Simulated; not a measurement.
# Pulling a contact apart: two-atom Cu bridge, between Cu electrodes

Runs of a two-atom Cu bridge, between Cu electrodes, by PBE; each point is a run of its own. Both spins are treated alike.

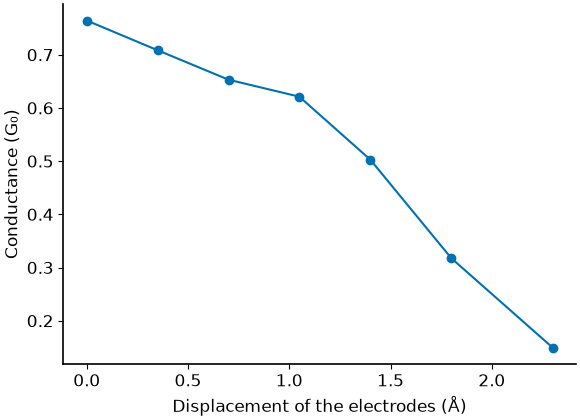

The conductance goes from 0.76 G₀ at 0.0 Å to 0.15 at 2.3 Å. Single conductances are uncertain: the largest of the program's own error estimates, for steps of the potential in the leads, reaches 50 %, and others add to it. Displacements count from the starting structure.

| Displacement of the electrodes (Å) | Conductance (G₀) |
| --- | --- |
| 0 | 0.76 |
| 0.35 | 0.71 |
| 0.7 | 0.65 |
| 1.05 | 0.62 |
| 1.4 | 0.50 |
| 1.8 | 0.32 |
| 2.3 | 0.15 |

Unless a measurement is named, the values are calculated.

Measured cost of this study's runs, whether or not they are used above (SCF and transmission, PBE, Cu, 49 atoms, k-mesh 4×4×1, cutoff 420 eV): 7 runs, 30 to 70 s each, on 1 × NVIDIA GB200 (shared by up to 2 runs) with 16 threads of Arm Neoverse V2, shared host.
